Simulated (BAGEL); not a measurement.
# B3LYP/6-31G(d) (density fitting with cc-pvqz-jkfit, spherical functions) run of CH2N2 (methanediimine)

What is the energy change on altering one bond length of CH2N2 (methanediimine) at B3LYP/6-31G* (density fitting with cc-pvqz-jkfit, spherical functions)? 

The calculation is run with BAGEL 1.2.2.

1 further run of the same task is left out (set aside as unsound or not needed).

### Step 1. The system as given

The species is CH2N2 (5 atoms), meant as a singlet with charge 0. SMILES: `N=C=N`. The shape is that of a PBE0-D4/def2-TZVP optimisation.

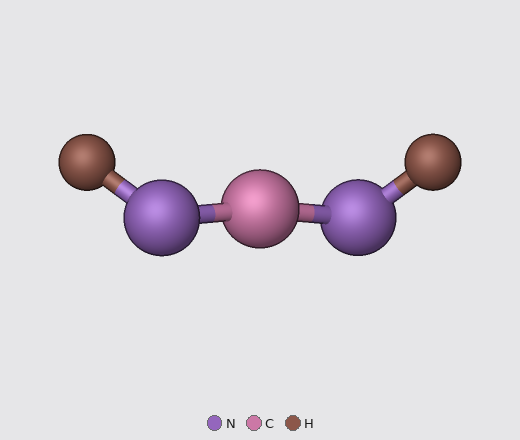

The structure, seen from a chosen angle (nitrogen purple, carbon pink, hydrogen brown).

### Step 2. A single-point energy at B3LYP/6-31G(d) (density fitting with cc-pvqz-jkfit, spherical functions)

File input.json:

```json
{ "bagel": [

{
  "title": "molecule",
  "basis": "6-31gs.json",
  "df_basis": "cc-pvqz-jkfit",
  "angstrom": true,
  "geometry": [
    { "atom": "N", "xyz": [      -1.223010,      -0.197100,      -0.034990 ] },
    { "atom": "C", "xyz": [      -0.008090,      -0.139620,      -0.075660 ] },
    { "atom": "N", "xyz": [       1.197320,      -0.245880,      -0.204970 ] },
    { "atom": "H", "xyz": [      -1.767940,       0.622550,      -0.262140 ] },
    { "atom": "H", "xyz": [       1.801730,      -0.039940,       0.577760 ] }
  ]
},

{ "title": "ks", "xc_func": "b3lyp" },

{ "title": "print", "file": "orbitals.molden", "orbitals": true }

]}
```

The basis set 6-31G* is read from a file made from the Basis Set Exchange's data (not shown).

Started as:

```console
BAGEL_NUM_THREADS=1 BAGEL input.json > input.out
```

Output:

```text
* using 1 threads per process

  ===============================================================
  ===============================================================

  *** Geometry ***

  { "atom" : "N", "xyz" : [     -2.311154,     -0.372465,     -0.066122 ] },
  { "atom" : "C", "xyz" : [     -0.015288,     -0.263844,     -0.142977 ] },
  { "atom" : "N", "xyz" : [      2.262607,     -0.464646,     -0.387337 ] },
  { "atom" : "H", "xyz" : [     -3.340922,      1.176449,     -0.495373 ] },
  { "atom" : "H", "xyz" : [      3.404776,     -0.075476,      1.091808 ] },

  Number of auxiliary basis functions:      420

  Since a DF basis is specified, we compute 2- and 3-index integrals:
    o Being stored without compression. Storage requirement is 0.007 GB

  Number of basis functions:       46
  Number of electrons      :       22

    * METHOD: MOLECULE                             0.12

  *** Kohn-Sham DFT ***

    * Removing 7491 points whose weight is below 1.00e-10
    * Grid points: 67039

  === Nuclear Repulsion ===
    60.3799603032

       - DIIS with orbital gradients will be used.

  === KS iteration (b3lyp / 6-31gs.json) ===
      0       -134.05867075          0.19097482           0.09
      1       -134.50825434          0.19386436           0.08
      2       -136.19962370          0.24132452           0.08
      3       -147.02513438          0.10743897           0.08
      4       -148.24859601          0.06581709           0.08
      5       -148.69932866          0.02575079           0.08
      6       -148.76874609          0.00677876           0.09
      7       -148.77427551          0.00077550           0.08
      8       -148.77433786          0.00020991           0.09
      9       -148.77433299          0.00027839           0.08
     10       -148.77434405          0.00003688           0.08
     11       -148.77434424          0.00000300           0.09
     12       -148.77434424          0.00000096           0.08
     13       -148.77434424          0.00000016           0.08
     14       -148.77434424          0.00000006           0.08
     15       -148.77434424          0.00000002           0.08
     16       -148.77434424          0.00000002           0.08
     17       -148.77434424          0.00000000           0.09
    * SCF iteration converged.

    * Permanent dipole moment:
           (   -0.043788,    -0.756407,    -0.409700) a.u.

    * METHOD: KS                                   1.68

    * METHOD: PRINT                                0.01

  ===============================================================
```

Wall time 1.9 s (1 thread of Arm Neoverse V1, shared host).

### Step 3. The distorted shape, same level

File input.json:

```json
{ "bagel" : [

{
  "title" : "molecule",
  "basis" : "6-31gs.json",
  "df_basis" : "cc-pvqz-jkfit",
  "angstrom" : true,
  "geometry" : [
    { "atom" : "N", "xyz" : [      -0.787089,      -0.852786,       0.146720 ] },
    { "atom" : "C", "xyz" : [       0.427831,      -0.795306,       0.106050 ] },
    { "atom" : "N", "xyz" : [       1.633241,      -0.901566,      -0.023260 ] },
    { "atom" : "H", "xyz" : [      -1.767940,       0.622550,      -0.262140 ] },
    { "atom" : "H", "xyz" : [       2.237651,      -0.695626,       0.759470 ] }
  ]
},

{
  "title" : "ks",
  "xc_func" : "b3lyp"
},

{
  "title" : "print",
  "file" : "orbitals.molden",
  "orbitals" : true
}

]}
```

The basis set 6-31G* is read from a file made from the Basis Set Exchange's data (not shown).

Started as:

```console
BAGEL_NUM_THREADS=1 BAGEL input.json > input.out
```

Output:

```text
* using 1 threads per process

  ===============================================================
  ===============================================================

  *** Geometry ***

  { "atom" : "N", "xyz" : [     -1.487383,     -1.611532,      0.277261 ] },
  { "atom" : "C", "xyz" : [      0.808483,     -1.502911,      0.200405 ] },
  { "atom" : "N", "xyz" : [      3.086378,     -1.703713,     -0.043955 ] },
  { "atom" : "H", "xyz" : [     -3.340922,      1.176449,     -0.495373 ] },
  { "atom" : "H", "xyz" : [      4.228548,     -1.314543,      1.435190 ] },

  Number of auxiliary basis functions:      420

  Since a DF basis is specified, we compute 2- and 3-index integrals:
    o Being stored without compression. Storage requirement is 0.007 GB

  Number of basis functions:       46
  Number of electrons      :       22

    * METHOD: MOLECULE                             0.12

  *** Kohn-Sham DFT ***

    * Removing 6756 points whose weight is below 1.00e-10
    * Grid points: 67774

  === Nuclear Repulsion ===
    58.0784200791

       - DIIS with orbital gradients will be used.

  === KS iteration (b3lyp / 6-31gs.json) ===
      0       -132.26431322          0.20336828           0.09
      1       -131.95510424          0.21736557           0.09
      2       -127.52454829          0.24710180           0.09
      3       -147.26375600          0.08641460           0.11
      4       -147.75082002          0.07034962           0.12
      5       -148.60491141          0.01460465           0.12
      6       -148.63571017          0.00672308           0.12
      7       -148.64249295          0.00459010           0.12
      8       -148.64593957          0.00253185           0.09
      9       -148.64661395          0.00062106           0.08
     10       -148.64668974          0.00008525           0.08
     11       -148.64669152          0.00002967           0.09
     12       -148.64669154          0.00003298           0.09
     13       -148.64669170          0.00000184           0.09
     14       -148.64669170          0.00000059           0.08
     15       -148.64669170          0.00000022           0.08
     16       -148.64669170          0.00000019           0.08
     17       -148.64669170          0.00000003           0.08
     18       -148.64669170          0.00000001           0.09
     19       -148.64669170          0.00000000           0.08
    * SCF iteration converged.

    * Permanent dipole moment:
           (   -0.317142,    -0.697954,    -0.420982) a.u.

    * METHOD: KS                                   2.07

    * METHOD: PRINT                                0.01

  ===============================================================
```

Wall time 2.3 s (1 thread of Arm Neoverse V1, shared host).

### Step 4. Outcome

Level: B3LYP/6-31G* (density fitting with cc-pvqz-jkfit, spherical functions).

| quantity | value |
| --- | --- |
| first shape: total energy | -148.77434 Eh |
| first shape: dipole moment | 2.19 D |
| first shape: HOMO energy | -7.64 eV |
| first shape: LUMO energy | 0.86 eV |
| first shape: HOMO–LUMO gap | 8.50 eV |
| distorted shape: total energy | -148.64669 Eh |
| distorted shape: dipole moment | 2.22 D |
| distorted shape: HOMO energy | -7.63 eV |
| distorted shape: LUMO energy | -3.83 eV |
| distorted shape: HOMO–LUMO gap | 3.80 eV |
| energy change with the N1–H4 bond stretched from 1.010 to 1.818 Å | 3.474 eV |

In words: One bond (distorted shape) is far stretched, which a spin-restricted single reference describes badly; a broken-symmetry solution may lie lower. With the N1–H4 bond stretched from 1.010 to 1.818 Å the energy rises by 3.47 eV (80 kcal/mol). The first shape isn't relaxed at this level, so the change isn't measured from a minimum. A restricted reference can't describe the breaking bond well at this length.
